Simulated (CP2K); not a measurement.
**Near-edge X-ray absorption of acetone by TDDFT**

Wanted: line positions and strengths at the C K edge of acetone.

Main program and level: CP2K 2026.2; linear-response TDDFT with core-valence separation, all-electron GAPW.

## Step 1: The starting structure

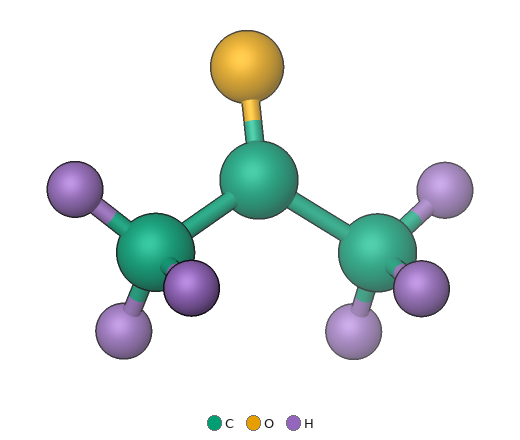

Start, viewed tilted; carbon teal, oxygen orange, hydrogen purple.

Bond lengths: C1–C2 1.505 Å, C2–C3 1.505 Å, C2–O4 1.230 Å, C1–H5 1.093 Å, C1–H6 1.093 Å, C1–H7 1.093 Å, C3–H8 1.094 Å, C3–H9 1.093 Å, C3–H10 1.093 Å. Angles: C1–C2–C3 116.7°, C1–C2–O4 121.6°, C3–C2–O4 121.6°, C2–C1–H5 109.6°, C2–C1–H6 109.6°, C2–C1–H7 109.7°, H5–C1–H6 110.2°, H5–C1–H7 108.9°, H6–C1–H7 108.9°, C2–C3–H8 109.7°, C2–C3–H9 109.6°, C2–C3–H10 109.6°, H8–C3–H9 108.9°, H8–C3–H10 108.9°.

## Step 2: Relaxing the start structure

The start structure is a rough guess, built from the bonding pattern.

run.inp

```
&GLOBAL
  PROJECT mol
  RUN_TYPE GEO_OPT
  PRINT_LEVEL LOW
  PREFERRED_DIAG_LIBRARY SCALAPACK
&END GLOBAL
&MOTION
  &GEO_OPT
    OPTIMIZER BFGS
    MAX_ITER 60
    MAX_FORCE 6.0E-4
    MAX_DR 6.0E-3
    RMS_DR 3.0E-3
  &END GEO_OPT
&END MOTION
&FORCE_EVAL
  &DFT
    BASIS_SET_FILE_NAME BASIS_MOLOPT_UZH
    POTENTIAL_FILE_NAME POTENTIAL_UZH
    CHARGE 0
    &MGRID
      CUTOFF 320
      REL_CUTOFF 40
    &END MGRID
    &SCF
      EPS_SCF 1.0E-6
      MAX_SCF 60
    &END SCF
    &XC
      &XC_FUNCTIONAL PBE
      &END XC_FUNCTIONAL
    &END XC
  &END DFT
  &SUBSYS
    &CELL
      ABC 12 12 12
      PERIODIC XYZ
    &END CELL
    &TOPOLOGY
      &CENTER_COORDINATES
      &END CENTER_COORDINATES
    &END TOPOLOGY
    &COORD
      C    -1.262900   -0.110300   -0.250300
      C    -0.040200    0.000700    0.619900
      C     1.284600    0.109900   -0.085200
      O    -0.119900    0.002100    1.847400
      H    -1.191500   -1.007900   -0.869400
      H    -1.345100    0.778000   -0.881400
      H    -2.156100   -0.182900    0.376300
      H     2.089500    0.184000    0.651400
      H     1.447600   -0.779800   -0.698400
      H     1.294100    1.006100   -0.710400
    &END COORD
    &KIND C
      BASIS_SET TZV2P-MOLOPT-PBE-GTH-q4
      POTENTIAL GTH-PBE-q4
    &END KIND
    &KIND O
      BASIS_SET TZV2P-MOLOPT-PBE-GTH-q6
      POTENTIAL GTH-PBE-q6
    &END KIND
    &KIND H
      BASIS_SET TZV2P-MOLOPT-PBE-GTH-q1
      POTENTIAL GTH-PBE-q1
    &END KIND
  &END SUBSYS
&END FORCE_EVAL
```

Launch:

```console
$ OMP_NUM_THREADS=4 cp2k.psmp -i run.inp -o run.out
```

Numbers of over 12 decimals in the logs are rounded to 6 here.

Log:

```text
 [... set-up and first SCF ...]
    14 DIIS/Diag.  0.63E-06    1.0     0.00000039       -36.6593971574 -4.82E-12
  *** SCF run converged in    14 steps ***
  Electronic density on regular grids:        -24.0000000111       -0.0000000111
  Core density on regular grids:               23.9999999985       -0.0000000015
  Total charge density on r-space grids:       -0.0000000127
  Total charge density g-space grids:          -0.0000000127
  Overlap energy of the core charge distribution:               2.07944e-06
[...]
Total charge density on r-space grids:        0.0000000337
  Total charge density g-space grids:           0.0000000337
  Overlap energy of the core charge distribution:               1.85443e-06
  Self energy of the core charge distribution:                -89.974636
  Core Hamiltonian energy:                                     27.311928
  Hartree energy:                                              36.853010
  Exchange-correlation energy:                                -10.851048
  Total energy:                                               -36.660744
 ENERGY| Total FORCE_EVAL ( QS ) energy [hartree]            -36.660744
```

Elapsed: 3.8 min, on 4 threads of Arm Neoverse V1, shared host; peak memory 1.1 GiB.

The optimisation converged. Bond lengths (Å): C1–C2 1.517, C2–C3 1.517, C2–O4 1.227, C–H 1.094 to 1.101.

## Step 3: C K edge, PBEh(45%), aug-cc-pVDZ

One atom of each bonding pattern is excited: C1 (bonded to C and 3 H), counted 2 times and C2 (bonded to 2 C and O).

run.inp

```
&GLOBAL
  PROJECT mol
  RUN_TYPE ENERGY
  PRINT_LEVEL LOW
  PREFERRED_DIAG_LIBRARY SCALAPACK
&END GLOBAL
&FORCE_EVAL
  &DFT
    BASIS_SET_FILE_NAME EMSL_BASIS_SETS
    POTENTIAL_FILE_NAME POTENTIAL
    AUTO_BASIS RI_XAS MEDIUM
    CHARGE 0
    &MGRID
      CUTOFF 300
      REL_CUTOFF 50
      NGRIDS 5
    &END MGRID
    &QS
      METHOD GAPW
    &END QS
    &POISSON
      PERIODIC NONE
      PSOLVER WAVELET
    &END POISSON
    &SCF
      SCF_GUESS ATOMIC
      EPS_SCF 1.0E-07
      MAX_SCF 60
    &END SCF
    &XC
      &XC_FUNCTIONAL
        &HYB_GGA_XC_PBEH
          _BETA 0.45
        &END HYB_GGA_XC_PBEH
      &END XC_FUNCTIONAL
      &HF
        FRACTION 0.45
        &MEMORY
          MAX_MEMORY 6000
        &END MEMORY
      &END HF
    &END XC
    &XAS_TDP
      &DONOR_STATES
        DEFINE_EXCITED BY_INDEX
        ATOM_LIST 1 2
        STATE_TYPES 1s 1s
        N_SEARCH 4
        LOCALIZE
      &END DONOR_STATES
      TAMM_DANCOFF T
      N_EXCITED 30
      GRID C 150 200
      &KERNEL
        RI_REGION 3
        &XC_FUNCTIONAL
          &HYB_GGA_XC_PBEH
            _BETA 0.45
          &END HYB_GGA_XC_PBEH
        &END XC_FUNCTIONAL
        &EXACT_EXCHANGE
          FRACTION 0.45
        &END EXACT_EXCHANGE
      &END KERNEL
    &END XAS_TDP
    &LOCALIZE
    &END LOCALIZE
  &END DFT
  &SUBSYS
    &CELL
      ABC 13 13 13
      PERIODIC NONE
    &END CELL
    &TOPOLOGY
      &CENTER_COORDINATES
      &END CENTER_COORDINATES
    &END TOPOLOGY
    &COORD
      C    -1.275585   -0.119959   -0.218881
      C    -0.032629    0.009320    0.640390
      C     1.293185    0.110548   -0.088982
      O    -0.098407    0.036955    1.865096
      H    -1.205507   -1.004526   -0.869579
      H    -1.366363    0.751190   -0.885675
      H    -2.166478   -0.194024    0.412704
      H     2.114506    0.186687    0.630384
      H     1.443026   -0.766951   -0.735881
      H     1.294252    0.990758   -0.749576
    &END COORD
    &KIND C
      BASIS_SET aug-cc-pVDZ
      POTENTIAL ALL
    &END KIND
    &KIND O
      BASIS_SET aug-cc-pVDZ
      POTENTIAL ALL
    &END KIND
    &KIND H
      BASIS_SET aug-cc-pVDZ
      POTENTIAL ALL
    &END KIND
  &END SUBSYS
&END FORCE_EVAL
```

Log:

```text
[banner, memory and clock lines left out]
 [... set-up lines ...]
 [... banner ...]
 TOTAL NUMBERS AND MAXIMUM NUMBERS
  Total number of            - Atomic kinds:                                   3
                             - Atoms:                                         10
                             - Shell sets:                                    62
                             - Shells:                                        66
                             - Primitive Cartesian functions:                110
                             - Cartesian basis functions:                    154
                             - Spherical basis functions:                    146
  Maximum angular momentum of the orbital basis functions:                     2
 SCF PARAMETERS         Density guess:                                    ATOMIC
                        max_scf:                                              60
                        max_scf_history:                                       0
                        max_diis:                                              4
                        eps_scf:                                        1.00E-07
                        eps_scf_history:                                0.00E+00
                        eps_diis:                                       1.00E-01
                        eps_eigval:                                     1.00E-05
                        level_shift [a.u.]:                             0.000000
                        Mixing method:                           DIRECT_P_MIXING
                        No outer SCF
 Extrapolation method: initial_guess
 Number of electrons:                                                         32
 Number of occupied orbitals:                                                 16
 Number of molecular orbitals:                                                16
 Number of orbital functions:                                                146
 Number of independent orbital functions:                                    146
 SCF WAVEFUNCTION OPTIMIZATION
  Step     Update method      Time    Convergence         Total energy    Change
     1 P_Mix/Diag. 0.40E+00    6.5     0.42731819      -193.7784105844 -1.94E+02
     2 P_Mix/Diag. 0.40E+00    1.9     0.26431369      -193.3065220970  4.72E-01
     3 P_Mix/Diag. 0.40E+00    1.9     0.17189760      -193.1148526000  1.92E-01
     4 P_Mix/Diag. 0.40E+00    1.9     0.11604446      -193.0355927589  7.93E-02
     5 P_Mix/Diag. 0.40E+00    2.0     0.07717450      -193.0013666456  3.42E-02
     6 DIIS/Diag.  0.49E-02    1.9     0.05910204      -192.9857757842  1.56E-02
     7 DIIS/Diag.  0.16E-02    1.8     0.00071272      -192.9697654979  1.60E-02
     8 DIIS/Diag.  0.12E-02    1.8     0.00208739      -192.9697677705 -2.27E-06
     9 DIIS/Diag.  0.12E-02    1.7     0.00090673      -192.9697689681 -1.20E-06
    10 DIIS/Diag.  0.23E-03    1.8     0.00017187      -192.9697696933 -7.25E-07
    11 DIIS/Diag.  0.31E-04    1.8     0.00001443      -192.9697697291 -3.58E-08
    12 DIIS/Diag.  0.59E-05    1.8     0.00000443      -192.9697697299 -8.10E-10
    13 DIIS/Diag.  0.18E-05    1.8     0.00000132      -192.9697697300 -5.37E-11
    14 DIIS/Diag.  0.13E-05    1.8     0.00000071      -192.9697697300 -3.24E-12
    15 DIIS/Diag.  0.13E-05    1.9     0.00000040      -192.9697697300 -6.82E-13
    16 DIIS/Diag.  0.31E-06    2.0     0.00000015      -192.9697697300 -2.84E-14
    17 DIIS/Diag.  0.91E-07    2.0     0.00000002      -192.9697697300  1.71E-13
  *** SCF run converged in    17 steps ***
  Electronic density on regular grids:        -24.5307060923        7.4692939077
  Core density on regular grids:               32.0000000000       -0.0000000000
  Hard and soft densities (Lebedev):         -158.8475541725     -151.3782599179
  Total Rho_soft + Rho1_hard - Rho1_soft      -32.0000003469
  Total charge density (r-space):              -0.0000003469
  Total Rho_soft + Rho0_soft (g-space):        -0.0000004062
  Overlap energy of the core charge distribution:               5.62923e-06
  Self energy of the core charge distribution:               -168.711204
  Core Hamiltonian energy:                                    -25.618237
  Hartree energy:                                              60.177635
  Exchange-correlation energy:                                 -6.602056
  Hartree-Fock Exchange energy:                               -11.637062
  GAPW| Exc from hard and soft atomic rho1:                    -8.614140
  GAPW| local Eh = 1 center integrals:                        -31.964711
  Total energy:                                              -192.969770
  !===========================================================================!
  !                              XAS TDP                                      !
  !    Starting TDDFPT driven X-rays absorption spectroscopy calculations     !
  !===========================================================================!
  # Create and initialize the XAS_TDP environment
 LOCALIZE| The spread relative to a set of orbitals is computed
 LOCALIZE| Orbitals to be localized: Those with index between          1 and        4
 LOCALIZE| Spread defined by the Berry phase operator
 LOCALIZE| Optimal unitary transformation generated by Jacobi algorithm
  XAS_TDP| Reference calculation: Restricted Closed-Shell Kohn-Sham
  XAS_TDP| Tamm-Dancoff Approximation (TDA): On
  XAS_TDP| Transition Dipole Representation: VELOCITY
  XAS_TDP| EPS_PGF_XAS: 1.0E-05 (= EPS_PGF_ORB)
  XAS_TDP| EPS_FILTER: 1.0E-10
  XAS_TDP| Radial Grid(s) Info: Kind,  na,  nr
                                   C, 150, 200
  XAS_TDP| RI Region's Radius:  3.00 Ang
  XAS_TDP| XC Kernel Functional(s) used for the kernel:
 [... set-up lines ...]
  XAS_TDP| Exact Exchange Kernel: Yes
  EXACT_EXCHANGE| Scale: 0.450
  EXACT_EXCHANGE| Potential : Coulomb
  EXACT_EXCHANGE| EPS_SCREENING: 1.0E-08
  XAS_TDP| Overlap matrix occupation:  1.00
  # Localizing core orbitals for better identification
    Spread Functional     sum_in -w_i ln(|z_in|^2)    sum_in w_i(1-|z_in|^2)
                          sum_in w_i(1-|z_in|^2)/n
    Initial Spread (Berry) :                 0.7759151369        0.7717579410
                                             0.1929394853
    Localization by iterative Jacobi rotation
    Localization  for spin   1 converged in      2 iterations
    Spread Functional     sum_in -w_i ln(|z_in|^2)    sum_in w_i(1-|z_in|^2)
                          sum_in w_i(1-|z_in|^2)/n
    Total Spread (Berry) :                   0.3487499633        0.3484021818
                                             0.0871005454
  # Diagonalize localized MOs wrt the KS matrix in the subspace of each excited
    atom for better donor state identification.
  # Assign the relevant subset of the    4  lowest energy MOs to excited atoms
                    Associated    Associated        Distance to   MO spread (Ang^2)
  Spin  MO index    atom index     atom kind    MO center (Ang)   -w_i ln(|z_ij|^2)
     1         2             2             C          9.114E-05           2.754E-02
     1         4             1             C          2.084E-05           2.757E-02
  # Integrating the xc kernel on the atomic grids ...
      Excited atom, natoms in RI_REGION:
                 1                    9
                 2                   10
  # Computing the RI 3-center Coulomb integrals ...
  # Computing the RI 3-center Exchange integrals for batch    1(/   1) of 2 atoms of kind: C
  # Start of calculations for donor state of type 1s for atom   1 of kind C
    The following localized MO(s) have been associated with the donor state(s)
    based on the overlap with the components of a minimal STO basis:
                                             Spin   MO index     overlap(sum)
                                                1          4          0.99079
    The next best overlap for spin 1 is 0.00000 for MO with index    1
    Mulliken population analysis retricted to the associated MO(s) yields:
                                                  Spin  MO index     charge
                                                     1         4      0.990
    Calculations done:
    First singlet XAS excitation energy (eV):                282.935041
  # Start of calculations for donor state of type 1s for atom   2 of kind C
    The following localized MO(s) have been associated with the donor state(s)
    based on the overlap with the components of a minimal STO basis:
                                             Spin   MO index     overlap(sum)
                                                1          2          0.99186
    The next best overlap for spin 1 is 0.00000 for MO with index    1
    Mulliken population analysis retricted to the associated MO(s) yields:
                                                  Spin  MO index     charge
                                                     1         2      0.992
    Calculations done:
    First singlet XAS excitation energy (eV):                281.968052
  !===========================================================================!
  !     End of TDDFPT driven X-rays absorption spectroscopy calculations      !
  !===========================================================================!
 ENERGY| Total FORCE_EVAL ( QS ) energy [hartree]           -192.969770
```

It took 47 s on 4 threads; peak memory 1.7 GiB.

146 basis functions. The leading line of an atom is its first one with 35 % of the strongest within 2.5 eV of its lowest line over the strength cut. The first lines with a strength over 0.0015, states within 0.01 eV together:

```
                             atom  energy (eV)  states  strength, one atom
C1 (bonded to C and 3 H), 2 alike       283.80       1              0.0065
                                        284.79       1              0.0218
                                        284.85       1              0.0183
                                        285.29       1              0.0049
                                        285.63       1              0.0037
                                        285.98       1              0.0064
                                        286.12       1              0.0051
         C2 (bonded to 2 C and O)       281.97       1              0.0721
                                        287.77       1              0.0028
                                        288.14       1              0.0035
                                        288.17       1              0.0030
                                        288.57       1              0.0058
                                        289.26       1              0.0037
                                        289.83       1              0.0148
```

On this uncorrected scale the thresholds (GW2X ionisation energy less its shift, from the run below) lie at C1 286.1 and C2 288.6 eV; lines above them are discretised continuum.

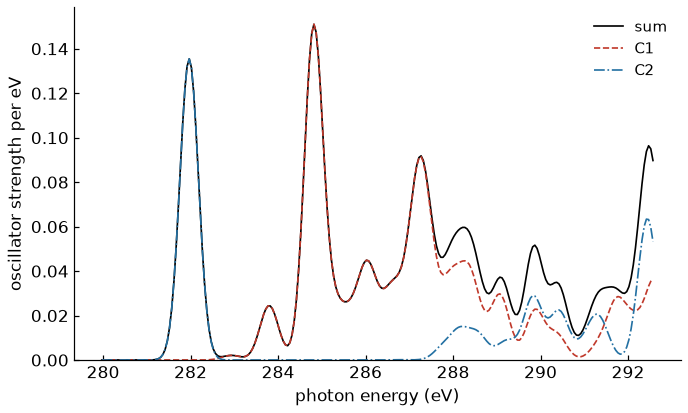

The C K spectrum of all atoms, Gaussian full width 0.5 eV.

## Step 4: GW2X correction, C K edge

Changed: GW2X switched on. The orbitals of the earlier run with this functional and basis are copied in, so most of the SCF is skipped.

Changes to run.inp since step 3:

```diff
@@ -25,3 +25,3 @@
     &SCF
-      SCF_GUESS ATOMIC
+      SCF_GUESS RESTART
       EPS_SCF 1.0E-07
@@ -64,2 +64,4 @@
       &END KERNEL
+      &GW2X
+      &END GW2X
     &END XAS_TDP
```

Log:

```text
 [... SCF ...]
 Total energy:                                              -192.969770
 [...]
  # Start of calculations for donor state of type 1s for atom   1 of kind C
    The following localized MO(s) have been associated with the donor state(s)
    based on the overlap with the components of a minimal STO basis:
                                             Spin   MO index     overlap(sum)
                                                1          4          0.99079
    The next best overlap for spin 1 is 0.00000 for MO with index    1
    Mulliken population analysis retricted to the associated MO(s) yields:
                                                  Spin  MO index     charge
                                                     1         4      0.990
    - GW2X correction for donor MO with spin  1 and MO index    4:
                             iteration                convergence (eV)
                                     1                       11.320634
                                     2                        1.303228
                                     3                        0.008447
      Final GW2X shift for this donor MO (eV):   6.461489
    Calculations done:
    First singlet XAS excitation energy (eV):                289.396529
    Ionization potentials for XPS (GW2X):                    292.557269
  # Start of calculations for donor state of type 1s for atom   2 of kind C
    The following localized MO(s) have been associated with the donor state(s)
    based on the overlap with the components of a minimal STO basis:
                                             Spin   MO index     overlap(sum)
                                                1          2          0.99186
    The next best overlap for spin 1 is 0.00000 for MO with index    1
    Mulliken population analysis retricted to the associated MO(s) yields:
                                                  Spin  MO index     charge
                                                     1         2      0.992
    - GW2X correction for donor MO with spin  1 and MO index    2:
                             iteration                convergence (eV)
                                     1                       11.152496
                                     2                        1.260003
                                     3                        0.007825
      Final GW2X shift for this donor MO (eV):   6.680073
    Calculations done:
    First singlet XAS excitation energy (eV):                288.648125
    Ionization potentials for XPS (GW2X):                    295.306757
  !===========================================================================!
  !     End of TDDFPT driven X-rays absorption spectroscopy calculations      !
  !===========================================================================!
 ENERGY| Total FORCE_EVAL ( QS ) energy [hartree]           -191.976649
```

Wall time 15 s (4 threads); peak memory 1.7 GiB; 38 s of CPU time.

The closing ENERGY line (-191.977 Ha) differs from the SCF total energy (-192.970 Ha); it is printed after the GW2X step and isn't used here.

Against PBEh(45%) in aug-cc-pVDZ, the leading lines move by +6.46 eV (C1, to 291.25) and +6.68 eV (C2, to 288.65).

```
atom  GW2X shift (eV)  core ionisation energy (eV)  leading line (eV)  term value (eV)
  C1             6.46                       292.56             291.25             1.31
  C2             6.68                       295.31             288.65             6.66
```

(Continued in part 2 of 2.)

[Banner, clock and machine lines of the logs are left out without a mark of their own.]

[Logs are printed without paths, hosts, clocks, repeated set-up lines and the standing remarks that a program may print on its own settings, such as how far it seeks lower states.]

[Hosts, paths, dates, database ids (printed as entryN), source tags and the programs' standing remarks are cut or masked in the printed files.]
